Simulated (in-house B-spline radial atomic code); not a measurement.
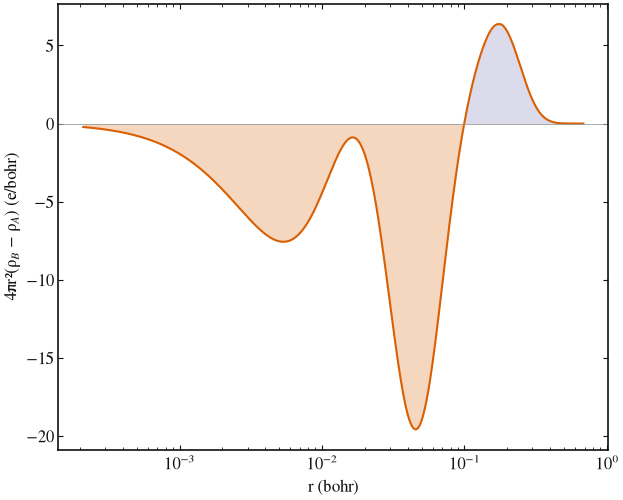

The Am⁹⁰⁺ ion was computed in two configurations: [He] 2s1 2p1 4f1 (2p3/2: 1, 4f7/2: 1); [He] 2s2 2p1 (2p3/2: 1). Level of theory: Dirac-Hartree-Fock, average of configuration, Fermi nucleus, basis-set limit. Computed with an in-house B-spline radial code.

The plot shows the radial density of run B less that of run A; on the logarithmic r axis, areas aren't charges.

Q: Which run is A and which is B? Where does the charge move?

Answer: A is [He] 2s2 2p1 (2p3/2: 1); B is [He] 2s1 2p1 4f1 (2p3/2: 1, 4f7/2: 1). B holds 0.92 electrons more than A where the difference is positive (most at r = 0.17 bohr) and 0.92 electrons fewer where it is negative (most at r = 0.045 bohr), with no net change. The energy of B less that of A is 27.64 keV.

Time and hardware: of two timed runs behind this, the shorter needed 0.19 s of wall time and the longer 0.41 s, on one thread (processor not recorded).
